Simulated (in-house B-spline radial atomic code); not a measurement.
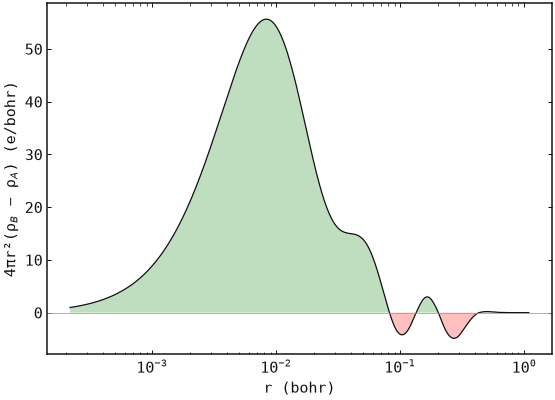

Two charge states of uranium were computed: U⁵⁵⁺ in [Kr] 4d1 (open shells shared over both j by 2j + 1); U⁵⁶⁺ in 1s1 2s2 2p5 3s2 3p6 3d10 4s2 4p6 4d2 (2p1/2: 2, 2p3/2: 3, 4d3/2: 0.8, 4d5/2: 1.2). The calculation used an in-house B-spline radial code at this level: Dirac-Hartree-Fock, average of configuration, Fermi nucleus, basis-set limit.

The plot shows the radial density of run B less that of run A; on the logarithmic r axis, areas aren't charges.

Question: Which run is A and which is B? Where does the charge move?

Answer: A is U⁵⁶⁺ in 1s1 2s2 2p5 3s2 3p6 3d10 4s2 4p6 4d2 (2p1/2: 2, 2p3/2: 3, 4d3/2: 0.8, 4d5/2: 1.2); B is U⁵⁵⁺ in [Kr] 4d1 (open shells shared over both j by 2j + 1). B holds 1.7 electrons more than A where the difference is positive (most at r = 0.0083 bohr) and 0.72 electrons fewer where it is negative (most at r = 0.27 bohr), a net change of +1. The energy of B less that of A is −136.8 keV.

Of two timed runs behind this, the shorter took 0.6 s of wall time and the longer 0.63 s, on one thread (processor not recorded).
